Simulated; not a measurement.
# Magnetic state of Au/1 ML Co on Au(111), fcc site, 2 substrate layers from several starts

Does Au/1 ML Co on Au(111), fcc site, 2 substrate layers prefer parallel or opposed moments?

Main program and level: unnamed code; LDA; plane-wave spin-polarised DFT, collinear, PAW, relaxation of atoms; PAW set soft_1.

### 1. Set-up

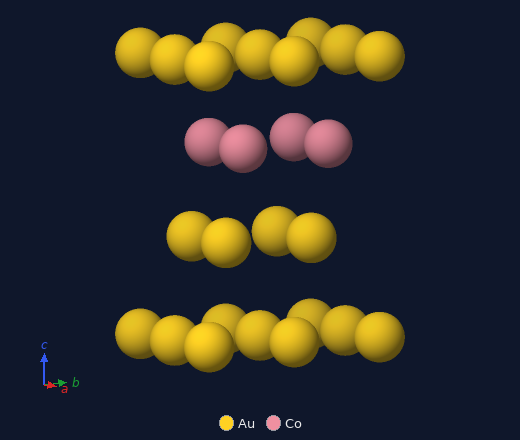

The cell as given, from the side, with the c axis up (gold yellow, cobalt pink). 2×2×1 cells are drawn. Some periodic images of atoms are drawn too.

The cell holds 4 atoms: 3 Au and 1 Co. Cell: a = 2.878 Å, b = 2.878 Å, c = 20.578 Å, α = 90.0°, β = 90.0°, γ = 120.0°. pseudomorphic film on the measured substrate lattice, hard-sphere layer spacings, unrelaxed, 14 A of vacuum. Vacuum lies along c.

### 2. Coarse relaxation

The atoms that the input leaves free are moved downhill until their forces fall under the threshold; the cell stays fixed.

input.yaml reads:

```yaml
crystal:
  lattice:
    - [2.877925, 0.0, 0.0]
    - [-1.438962, 2.492356, 0.0]
    - [0.0, 0.0, 20.578149]
  atoms:
    - { symbol: Au, position: [0.0, 0.0, 0.340167] }
    - { symbol: Au, position: [0.666667, 0.333333, 0.454356] }
    - { symbol: Co, position: [0.333333, 0.666667, 0.557095], spin: 2.0 }
    - { symbol: Au, position: [0.0, 0.0, 0.659833] }
magnetization:
  spin_polarized: true
kpoints:
  mp_grid: { grid: [12, 12, 1] }
hamiltonian:
  xc: lda
  pseudopotentials: { kind: paw, paw: { folder: soft_1 }, xc_functional: pbe }
scf:
  occupations: { method: fermi_dirac, width: 0.05 }
  lower_state_search: "off"
relax:
  adjacent_minimum: "off"
  f_tol: 0.05
  max_steps: 40
```

Launch:

```sh
dft run input.yaml --threads 4 --pin off --max-ram 8192MiB --backend cpu --events-out ev --progress --plain --runs-dir out
```

Numbers of over 12 decimals in the logs are rounded to 6 here.

The log of the run:

```text
Warning: the atoms were moved onto the symmetric positions of the space group found under crystal.symmetry.tolerance 1.0e-5 (fractional; no operation is sought that the atoms, as they stand in a round, miss by more than twice it, and no atom is moved by as much as it), and the run uses the moved positions. Before a round's move an operation carried an atom to 2.88e-6 Å from where it should land, the largest such dist [...]
Engine: dft, aarch64-unknown-linux-gnu
Pseudopotentials: kind: paw
Pseudopotential: Au, paw, valence charge 19, recommended cutoff 420 eV (normal), soft_1/Au.paw
Pseudopotential: Co, paw, valence charge 17, recommended cutoff 420 eV (normal), soft_1/Co.paw
Functional definition: SPW92
  exchange = slater_x
  correlation = pw_c
Crystal: 4 atoms, lattice volume = 147.603 Å³
Basis set: ecut = 420 eV, 2901 PW (Γ)
Bands: 46, of which v1, the nominal top of the filled ones, is band 37 counted from 1 (36 counted from 0)
Symmetry: 6 space group operations
Space group: P3m1 (ITA 156), of the structure as read, at distance tolerance 5.3e-5 Å
Magnetic group: BNS 156.49 (UNI 1279), of the structure as read, at distance tolerance 5.3e-5 Å
k-points: 19 of 144 (time reversal used)
Non-local potential: Au, projectors of the file, l = 0: 3, l = 1: 2, l = 2: 2, l = 3: 1
Non-local potential: Co, projectors of the file, l = 0: 3, l = 1: 2, l = 2: 3, l = 3: 1
PAW form: soft (Blöchl's): semilocal exchange-correlation on the pseudo side does not see the compensation charge
PAW frozen core: Au, regenerated for the run's functional, and the local potential with it (the file was generated under x = pbe(κ = 0.804, μ = 0.219515), c = pbe(β = 0.066725))
PAW frozen core: Co, regenerated for the run's functional, and the local potential with it (the file was generated under x = pbe(κ = 0.804, μ = 0.219515), c = pbe(β = 0.066725))
PAW one-centre angular grid: Au, 590 points (default); XC on 64 Gauss nodes
PAW one-centre angular grid: Co, 590 points (default); XC on 64 Gauss nodes
Initial density: superposition of atomic densities (neutral atoms: chi_scale 0, normalization atom)
Starting moments: Σ|m| = 2 μB on 1 of 4 sites
Initial wavefunctions: pseudopotential atomic-orbital guess
Functional: x = slater, c = lda
SCF iter   1: F=—  HF=-43666.626092 eV  |F-HF|=—  |Δ(HF+E_count)|=         —  Δρ=1.62e-1 (↑5.32e-2 ↓1.62e-1)  dr2=1.27e2  dr2_m=5.49e0  M=0.085 μB ∫|m|=0.301 μB  β_m=0.30  ethr=3.10e-3  ⟨swp⟩=8.2  Hψ=7706  notcnv=0  defer=15
preconditioner: auto → LDOS  [metal: Δε(μ)=0.027 eV  Ē_g=8.426 eV  σ=0.050 eV  W_gap=0.13  n_scr=14 (ndim 8)  ℏωp=19.8 eV  f_vac=0.521  D(μ)=2.76/eV (n_scr^D=12)]
spin=Collinear: LDOS preconditioning applied to the charge; magnetization (m = ρ↑ − ρ↓) channel mixes plain (no charge-response kernel on spin).
SCF iter   2: F=—  HF=-43660.581102 eV  |F-HF|=—  |Δ(HF+E_count)|=    6.04e0  Δρ=5.24e-2 (↑1.39e-2 ↓5.24e-2)  dr2=5.68e0  dr2_m=6.72e-1  M=1.858 μB ∫|m|=2.006 μB  β_m=1.00  ethr=3.10e-3  ⟨swp⟩=3.2  Hψ=3594  notcnv=0  defer=78
SCF iter   3: F=—  HF=-43659.912919 eV  |F-HF|=—  |Δ(HF+E_count)|=   6.68e-1  Δρ=1.51e-2 (↑8.04e-3 ↓1.51e-2)  dr2=7.96e-1  dr2_m=8.00e-2  M=1.548 μB ∫|m|=1.792 μB  β_m=0.30  ethr=3.10e-3  ⟨swp⟩=2.1  Hψ=2575  notcnv=0  defer=75
SCF iter   4: F=—  HF=-43659.917022 eV  |F-HF|=—  |Δ(HF+E_count)|=   4.10e-3  Δρ=3.63e-3 (↑3.63e-3 ↓3.56e-3)  dr2=1.09e-1  dr2_m=5.38e-4  M=1.715 μB ∫|m|=1.916 μB  β_m=1.00  ethr=1.08e-3  ⟨swp⟩=1.8  Hψ=2075  notcnv=0  defer=75
SCF iter   5: F=—  HF=-43659.948009 eV  |F-HF|=—  |Δ(HF+E_count)|=   3.10e-2  Δρ=2.15e-3 (↑2.15e-3 ↓1.35e-3)  dr2=2.43e-2  dr2_m=5.30e-4  M=1.727 μB ∫|m|=1.926 μB  β_m=1.00  ethr=1.47e-4  ⟨swp⟩=2.6  Hψ=2910  notcnv=0  defer=77
[...]
SCF iter  18: F=—  HF=-43659.997659 eV  |F-HF|=—  |Δ(HF+E_count)|=   1.71e-4  Δρ=8.76e-4 (↑4.92e-4 ↓8.76e-4)  dr2=3.01e-4  dr2_m=6.09e-4  M=1.850 μB ∫|m|=2.051 μB  β_m=0.79  ethr=4.75e-7  ⟨swp⟩=2.2  Hψ=3113  notcnv=0  defer=76
SCF iter  19: F=—  HF=-43659.997906 eV  |F-HF|=—  |Δ(HF+E_count)|=   2.47e-4  Δρ=3.56e-4 (↑2.47e-4 ↓3.56e-4)  dr2=3.23e-4  dr2_m=2.79e-5  M=1.848 μB ∫|m|=2.048 μB  β_m=0.70  ethr=4.07e-7  ⟨swp⟩=2.3  Hψ=2915  notcnv=0  defer=77
iter 20 did not close the SCF: its close was put off for the exchange–correlation potential of the local minority spin (scf_convergence_deferred on its scf_iter line)
SCF iter  20: F=-43659.997905 eV  HF=-43659.997926 eV  |F-HF|=2.06e-5  |Δ(HF+E_count)|=   1.93e-5  Δρ=7.52e-5 (↑5.31e-5 ↓7.52e-5)  dr2=2.61e-5  dr2_m=7.26e-7  M=1.843 μB ∫|m|=2.043 μB  β_m=0.61  ethr=8.45e-8  ⟨swp⟩=3.1  Hψ=7050  notcnv=0
iter 21 did not close the SCF: its close was put off for an unfilled level that stood over its bar (scf_convergence_deferred on its scf_iter line)
SCF iter  21: F=-43659.997922 eV  HF=-43659.997924 eV  |F-HF|=1.86e-6  |Δ(HF+E_count)|=   1.85e-6  Δρ=3.02e-5 (↑1.96e-5 ↓3.02e-5)  dr2=2.00e-6  dr2_m=8.90e-8  M=1.843 μB ∫|m|=2.042 μB  β_m=0.56  ethr=3.52e-8  ⟨swp⟩=2.2  Hψ=5611  notcnv=0
iter 22 did not close the SCF: its close was put off for an unfilled level that stood over its bar (scf_convergence_deferred on its scf_iter line)
SCF iter  22: F=-43659.997924 eV  HF=-43659.997924 eV  |F-HF|=8.09e-8  |Δ(HF+E_count)|=   2.37e-7  Δρ=5.38e-6 (↑4.96e-6 ↓5.38e-6)  dr2=9.94e-8  dr2_m=5.20e-9  M=1.843 μB ∫|m|=2.042 μB  β_m=0.64  ethr=2.70e-9  ⟨swp⟩=1.8  Hψ=4873  notcnv=0
SCF iter  23: F=-43659.997924 eV  HF=-43659.997924 eV  |F-HF|=1.37e-9  |Δ(HF+E_count)|=   1.25e-9  Δρ=1.44e-6 (↑6.69e-7 ↓1.44e-6)  dr2=2.47e-9  dr2_m=9.77e-10  M=1.843 μB ∫|m|=2.042 μB  ethr=1.34e-10  ⟨swp⟩=1.0  Hψ=4346  notcnv=0
SCF 1 converged in 23 iterations: F = -43659.997924 eV  dr2 = 2.47e-9
[...]
relax step   1: F+E_penalty+E_count = -43659.99792365 eV  Δ(F+E_penalty+E_count) = +0.000e0 eV  max|allowed force component| = 6.617e-1 eV/Å  Δτ_max = 0.0000 Å  (23 SCF iters, dr2 threshold 6.25e-5 eV, accepted)
[...]
relax step   2: F+E_penalty+E_count = -43660.09372172 eV  Δ(F+E_penalty+E_count) = -9.580e-2 eV  max|allowed force component| = 1.084e-1 eV/Å  Δτ_max = 0.1916 Å  (9 SCF iters, dr2 threshold 2.74e-5 eV, accepted)
[...]
relax step   4: F+E_penalty+E_count = -43660.09726717 eV  Δ(F+E_penalty+E_count) = -4.857e-4 eV  max|allowed force component| = 1.930e-3 eV/Å  Δτ_max = 0.0102 Å  (6 SCF iters, accepted)
SCF converged after 6 iterations
Magnetization: 1.9007 μB (37.9503 up, 36.0497 down)
Absolute magnetization: 2.0576 μB (∫|ρ↑−ρ↓|, with the PAW one-centre terms)
Spin contamination: 0.0915 ħ² per cell (⟨S²⟩ above its minimum at these occupations)
Per-site moments (μB) at R_I (Å): [(0.000655862, 1.183140), (0.059187, 1.066100), (1.837754, 1.066100), (0.036647, 1.068820)]
Free energy (F): -43660.097267 eV
Harris-Foulkes:  -43660.097267 eV  (|F-HF|=8.22e-8)
Internal energy: -43660.065299 eV  (E = F + TS)
E sigma→0 (E₀):  -43660.081283 eV
Entropy (-TS):   -0.031968 eV (-7.992 meV/atom)
Fermi energy:    5.257956 eV
--- Per-component energies (eV) ---
  E_band       = -1957.313236
  E_kinetic    = 2024.430559
  E_local      = -92573.905620  (includes V_loc(G=0)·N_el)
  E_nonlocal   = 757.019083
  E_hartree    = 45249.811173
  E_xc         = -731.602028
  E_vxc        = -899.056862  (∫ρ·V_xc dr)
  E_paw        = -29854.251831  (= ΣΔE_a)
  E_vpaw       = -1765.450367  (= ΣTr[D̂ρ^β])
  E_aug_tail   = 0.004557  (compensation charges beyond the density's cutoff)
  E_ewald      = 31466.442319
  E_core_change = 1.986489  (= ΣΔE_core)
  E_smearing   = -0.031968  (= −TS)
  E_closure    = 0.000000  (closes the sum)
  Σ components = -43660.097267   (vs F -43660.097267, Δ=0.00e0)
--- Forces (eV/Å), atoms counted from 1 ---
  atom   1  Au    -0.00000000    -0.00000000     0.00143630
  atom   2  Au     0.00000000     0.00000000    -0.00075786
  atom   3  Co     0.00000000     0.00000000    -0.00197028
  atom   4  Au     0.00000000    -0.00000000     0.00113181
  max |Σ_I F_I| component: 1.60e-4 eV/Å
--- Relaxed structure (4 steps of the walk, 4 accepted, 0 SCFs on fresh bases) ---
  F+E_penalty+E_count = -43660.09726717 eV   max|allowed force component| = 1.930e-3 eV/Å
  atoms:
    - { symbol: Au, position: [0, -2.7698949375604864e-18, 0.345401] }
    - { symbol: Au, position: [0.666667, 0.333333, 0.459013] }
    - { symbol: Co, position: [0.333333, 0.666667, 0.555211] }
    - { symbol: Au, position: [0, 4.237063791221521e-18, 0.651827] }
```

The job ended after 24 s (4 threads of Arm Neoverse V2, shared host; peak memory 0.53 GiB; 93 s of CPU time).

Relaxation path:

```csv
step,energy less that of the first step (eV),largest force component (eV/Å)
1,0.0000,0.6617
2,-0.0958,0.1084
3,-0.0989,0.0707
4,-0.0993,0.0019
```

The run keeps the 6 symmetry operations that it works with, so distortions that break them were not tested.

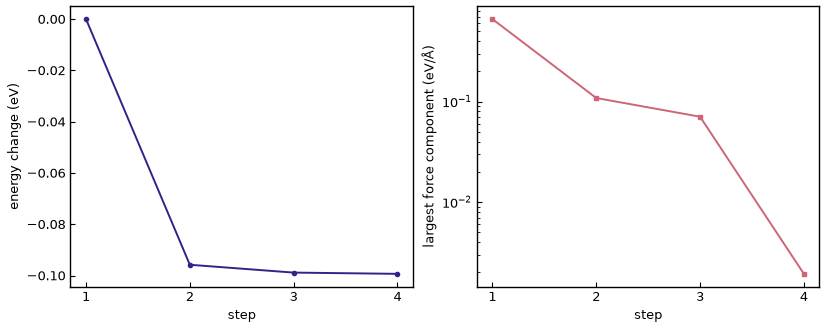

Energy and largest force along the relaxation.

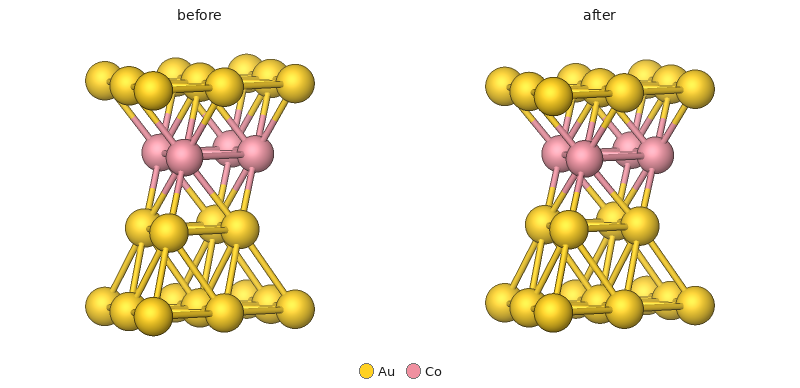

Before and after, at one scale.

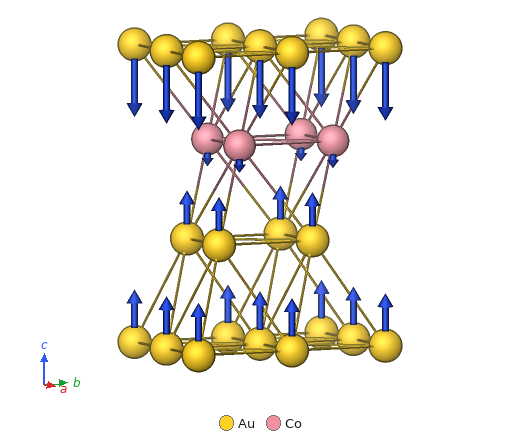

Displacements in the relaxation, exaggerated; the longest in the cell stands for 0.16 Å. 2×2×1 cells are drawn. Some periodic images of atoms are drawn too.

The atoms that moved most (Å):

```csv
atom,dx,dy,dz,length
Au4,0.000,0.000,-0.165,0.165
Au1,0.000,0.000,0.108,0.108
Au2,0.000,0.000,0.096,0.096
Co3,0.000,0.000,-0.039,0.039
```

Final coordinates:

```cif
data_structure
_symmetry_space_group_name_H-M 'P 1'
_symmetry_Int_Tables_number 1
_cell_length_a 2.8779
_cell_length_b 2.8779
_cell_length_c 20.5781
_cell_angle_alpha 90.000
_cell_angle_beta 90.000
_cell_angle_gamma 120.000
_cell_volume 147.60
loop_
_atom_site_label
_atom_site_type_symbol
_atom_site_fract_x
_atom_site_fract_y
_atom_site_fract_z
_atom_site_occupancy
Au1 Au 0.00000 0.00000 0.34540 1
Au2 Au 0.66667 0.33333 0.45901 1
Co3 Co 0.33333 0.66667 0.55521 1
Au4 Au 0.00000 0.00000 0.65183 1
```

The relaxation ends 25 meV an atom lower, with a largest force component of 0.0019 eV/Å.

### 3. Relaxing the structure

Starting from the last geometry, the atoms are relaxed further.

input.yaml, the sections that differ from step 2:

```yaml
crystal:
  lattice:
    - [2.87792491, -2.9e-07, 0.0]
    - [-1.4389622, 2.49235622, 0.0]
    - [0.0, 0.0, 20.578149]
  atoms:
    - { symbol: Au, position: [0.0, 0.0, 0.3454008] }
    - { symbol: Au, position: [0.66666667, 0.33333333, 0.45901251] }
    - { symbol: Co, position: [0.33333333, 0.66666667, 0.55521075], spin: 2.0 }
    - { symbol: Au, position: [0.0, 0.0, 0.65182693] }
kpoints:
  mp_grid: { grid: [18, 18, 1] }
relax:
  adjacent_minimum: "off"
  f_tol: 0.01
  max_steps: 60
# magnetization, hamiltonian, scf: as in step 2
```

The log of the run:

```text
[...]
Crystal: 4 atoms, lattice volume = 147.603 Å³
Basis set: ecut = 420 eV, 2901 PW (Γ)
Bands: 46, of which v1, the nominal top of the filled ones, is band 37 counted from 1 (36 counted from 0)
Symmetry: 6 space group operations
[...]
k-points: 37 of 324 (time reversal used)
[...]
Starting moments: Σ|m| = 2 μB on 1 of 4 sites
[...]
SCF iter   1: F=—  HF=-43666.875248 eV  |F-HF|=—  |Δ(HF+E_count)|=         —  Δρ=1.61e-1 (↑5.23e-2 ↓1.61e-1)  dr2=1.27e2  dr2_m=5.37e0  M=0.188 μB ∫|m|=0.308 μB  β_m=0.30  ethr=3.10e-3  ⟨swp⟩=8.8  Hψ=15438  notcnv=0  defer=33
[...]
SCF iter   8: F=—  HF=-43660.062764 eV  |F-HF|=—  |Δ(HF+E_count)|=   2.42e-2  Δρ=1.40e-3 (↑8.08e-4 ↓1.40e-3)  dr2=1.01e-2  dr2_m=1.49e-4  M=1.838 μB ∫|m|=1.963 μB  β_m=0.30  ethr=9.10e-6  ⟨swp⟩=2.0  Hψ=5945  notcnv=0  defer=164
[...]
spin-set hold released at iteration 8 (site moments contracting): the magnetisation degrees of freedom join the quasi-Newton model from the next iteration; the mixer history was flushed
SCF iter   9: F=—  HF=-43660.075419 eV  |F-HF|=—  |Δ(HF+E_count)|=   1.27e-2  Δρ=1.05e-3 (↑1.05e-3 ↓3.94e-4)  dr2=1.56e-3  dr2_m=6.36e-4  M=1.858 μB ∫|m|=1.986 μB  β_m=0.65  ethr=9.10e-6  ⟨swp⟩=2.0  Hψ=5251  notcnv=0  defer=163
[...]
SCF iter  18: F=-43660.090663 eV  HF=-43660.090663 eV  |F-HF|=6.40e-10  |Δ(HF+E_count)|=   5.85e-9  Δρ=5.44e-7 (↑3.23e-7 ↓5.44e-7)  dr2=5.18e-10  dr2_m=1.46e-10  M=1.908 μB ∫|m|=2.054 μB  ethr=1.96e-11  ⟨swp⟩=1.0  Hψ=8526  notcnv=0
SCF 1 converged in 18 iterations: F = -43660.090663 eV  dr2 = 5.18e-10
[...]
relax step   1: F+E_penalty+E_count = -43660.09066326 eV  Δ(F+E_penalty+E_count) = +0.000e0 eV  max|allowed force component| = 2.931e-2 eV/Å  Δτ_max = 0.0000 Å  (18 SCF iters, dr2 threshold 2.50e-6 eV, accepted)
[...]
relax step   2: F+E_penalty+E_count = -43660.09066215 eV  Δ(F+E_penalty+E_count) = +1.105e-6 eV  max|allowed force component| = 1.971e-2 eV/Å  Δτ_max = 0.0052 Å  (6 SCF iters, rejected (line search))
[...]
relax step   4: F+E_penalty+E_count = -43660.09066284 eV  Δ(F+E_penalty+E_count) = +4.069e-7 eV  max|allowed force component| = 1.942e-2 eV/Å  Δτ_max = 0.0052 Å  (6 SCF iters, rejected (line search))
[...]
relax step   5: F+E_penalty+E_count = -43660.09070725 eV  Δ(F+E_penalty+E_count) = -4.400e-5 eV  max|allowed force component| = 9.729e-4 eV/Å  Δτ_max = 0.0020 Å  (6 SCF iters, accepted)
SCF converged after 6 iterations
Magnetization: 1.9071 μB (37.9536 up, 36.0464 down)
Absolute magnetization: 2.0542 μB (∫|ρ↑−ρ↓|, with the PAW one-centre terms)
[...]
Per-site moments (μB) at R_I (Å): [(0.00436656, 1.181873), (0.055556, 1.066772), (1.832259, 1.066772), (0.040762, 1.068824)]
Free energy (F): -43660.090707 eV
[...]
Internal energy: -43660.055913 eV  (E = F + TS)
E sigma→0 (E₀):  -43660.073310 eV
Entropy (-TS):   -0.034794 eV (-8.699 meV/atom)
Fermi energy:    5.247974 eV
[...]
--- Forces (eV/Å), atoms counted from 1 ---
  atom   1  Au    -0.00000000    -0.00000000    -0.00020796
  atom   2  Au    -0.00000000     0.00000000    -0.00034227
  atom   3  Co    -0.00000000     0.00000000     0.00096356
  atom   4  Au     0.00000000    -0.00000000    -0.00045056
  max |Σ_I F_I| component: 3.72e-5 eV/Å
--- Relaxed structure (5 steps of the walk, 3 accepted, 0 SCFs on fresh bases) ---
  F+E_penalty+E_count = -43660.09070725 eV   max|allowed force component| = 9.729e-4 eV/Å
  atoms:
    - { symbol: Au, position: [0, 0, 0.345486] }
    - { symbol: Au, position: [0.666667, 0.333333, 0.458915] }
    - { symbol: Co, position: [0.333333, 0.666667, 0.555216] }
    - { symbol: Au, position: [0, 0, 0.651833] }
```

It took 47 s on 4 threads; peak memory 0.66 GiB; 3 min of CPU time.

No atom moved by 0.005 Å in the relaxation.

(Continued in part 2 of 2.)

[Logs and program files are shortened in this print: banners, set-up blocks, solver, clock and traceback lines can be left out without a mark of their own.]

[Logs are printed without paths, hosts, clocks, repeated set-up lines and the standing remarks that a program may print on its own settings, such as how far it seeks lower states.]

[Hosts, paths, dates, database ids (printed as entryN), source tags and the programs' standing remarks are cut or masked in the printed files.]

[Where a cell is said to come from a database of computed structures, the database is the Materials Project.]
